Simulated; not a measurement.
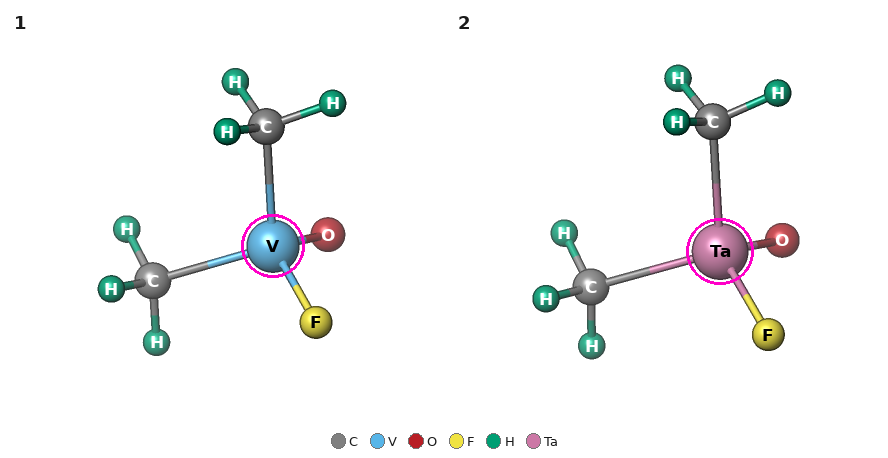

2 molecules with one skeleton, seen from the same side and at one scale; the atom that differs is circled. Charge 0, singlet. Computed geometries: PBE0-D4/def2-TZVP optimisations, one conformation each. Properties computed with an electronic-structure code. Elements past Kr carry core potentials.

One atom differs, called X below: V in panel 1, Ta in panel 2. Their formulas are C2H6FOV (`[CH3][V]([CH3])(=[O])[F]`), C2H6FOTa (`[CH3][Ta]([CH3])(=[O])[F]`).

In which is the length of X–F larger (PBE0-D4/def2-TZVP)?

Answer. In panel 2 (X = Ta).

In which is the HOMO–LUMO gap larger (ωB97M-V/def2-SVP)?

Answer. In panel 2 (X = Ta).

Give the values. With PBE0-D4/def2-TZVP: mean length of X–C (Å), length of X–F (Å), length of X–O (Å), angle O–X–F (°), dipole moment (D), harmonic zero-point energy (kJ/mol). With ωB97M-V/def2-SVP: HOMO energy (Kohn–Sham orbital) (eV), HOMO–LUMO gap (eV).

```
                            quantity   1 (V)  2 (Ta)   2 − 1
              mean length of X–C (Å)   1.997   2.150  +0.153
                   length of X–F (Å)   1.732   1.881  +0.149
                   length of X–O (Å)   1.553   1.712  +0.159
                     angle O–X–F (°)   114.0   111.9    −2.1
HOMO energy (Kohn–Sham orbital) (eV)  −11.05  −10.80   +0.25
                  HOMO–LUMO gap (eV)   10.55   11.25   +0.70
                   dipole moment (D)    2.58    3.07   +0.49
 harmonic zero-point energy (kJ/mol)   199.0   195.3    −3.7
```

Wall time of the runs with 11 atoms in the input: wB97M-V/def2-SVP single point (2 runs), 5.5 to 13 s each; PBE0-D4/def2-TZVP relaxation (2 runs), 19 to 55 s each; PBE0-D4/def2-TZVP vibrational analysis (2 runs), 2.1 to 5.3 min each. They ran on 4 threads of Arm Neoverse V2 (where recorded). Each time covers all that its run computed. Some hosts were shared, so the times are rough. The program was a development build.
